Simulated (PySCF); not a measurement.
**SiH3 (silyl radical): UB3LYP/cc-pVTZ**

Aim: the vertical ionisation energy of SiH3 (silyl radical) at UB3LYP/cc-pVTZ, from 2 runs. 

The calculation is run with PySCF 2.14.0.

2 further runs of the same task are left out: 2 set aside as unsound or not needed.

## Step 1: Starting point

SiH3 has 4 atoms, charge 0, and is taken as a doublet. As SMILES, `[SiH3]`. The coordinates come from a PBE0-D4/def2-TZVP relaxation.

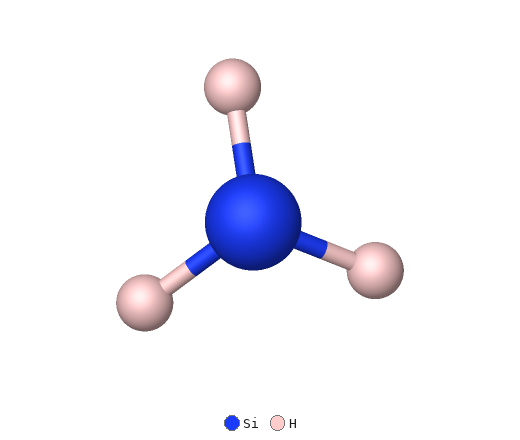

The structure, seen from a chosen angle (silicon blue, hydrogen pink).

## Step 2: A single-point energy at UB3LYP/cc-pVTZ

input.py reads:

```python
from pyscf import gto, dft

mol = gto.Mole()
mol.atom = [
    ('Si', (0.293780, -0.026900, -0.164030)),
    ('H', (0.559150, 0.665300, 1.123900)),
    ('H', (-0.224040, -1.401650, 0.060130)),
    ('H', (-0.628890, 0.763250, -1.019990)),
]
mol.spin = 1
mol.verbose = 3
mol.max_memory = 1860
mol.basis = 'cc-pvtz'
mol.build()

mf = dft.UKS(mol)
mf.xc = 'b3lyp'
mf.grids.level = 5
mf.conv_tol = 1e-10
mf.kernel()
if not mf.converged:
    mf = mf.newton().run(mf.mo_coeff, mf.mo_occ)

etot = mf.e_tot
print('E = %.10f Eh' % etot)
```

Started as:

```
$ OMP_NUM_THREADS=1 python input.py
```

The log of the run:

```text
WARN: HOMO -0.173070771487387 >= LUMO -0.173070771487384

converged SCF energy = -291.265164583048  <S^2> = 0.75192936  2S+1 = 2.0019284
E = -291.2651645830 Eh
```

Run time: 9.3 s. Hardware: 1 thread of Arm Neoverse V1, shared host; peak memory 0.36 GiB.

## Step 3: The singlet cation, same level

calc.py reads:

```python
from pyscf import gto, dft

mol = gto.M(
    atom=[
    ('Si', (0.293780, -0.026900, -0.164030)),
    ('H', (0.559150, 0.665300, 1.123900)),
    ('H', (-0.224040, -1.401650, 0.060130)),
    ('H', (-0.628890, 0.763250, -1.019990)),
],
    max_memory=1860,
    basis='cc-pvtz',
    charge=1,
    verbose=3,
)

calc0 = dft.RKS(mol, xc='b3lyp')
calc0.conv_tol = 1e-10
calc0.grids.level = 5
calc0.kernel()
if not calc0.converged:
    calc0 = calc0.newton().run(calc0.mo_coeff, calc0.mo_occ)

e_tot = calc0.e_tot
print(f'total energy: {e_tot:.8f} hartree')
```

Started as:

```
$ OMP_NUM_THREADS=1 python calc.py
```

The log of the run:

```text
converged SCF energy = -290.938018961603
total energy: -290.93801896 hartree
```

Run time: 5.1 s. Hardware: 1 thread of Arm Neoverse V1, shared host; peak memory 0.35 GiB.

## Step 4: Outcome

At UB3LYP/cc-pVTZ:

| quantity | value |
| --- | --- |
| doublet SiH3: total energy | -291.26516 Eh |
| doublet SiH3: dipole moment | 0.05 D |
| doublet SiH3: HOMO energy (highest over α and β) | -6.10 eV |
| doublet SiH3: LUMO energy (lowest over α and β) | -2.94 eV |
| doublet SiH3: ⟨S²⟩ | 0.752 |
| singlet cation: total energy | -290.93802 Eh |
| singlet cation: HOMO energy | -17.17 eV |
| singlet cation: LUMO energy | -11.56 eV |
| singlet cation: HOMO–LUMO gap | 5.60 eV |
| vertical ionisation energy (to the singlet cation) | 8.902 eV |

The vertical ionisation energy comes to 8.90 eV (859 kJ/mol). Only the singlet of the ionised species was computed; a triplet could lie lower.
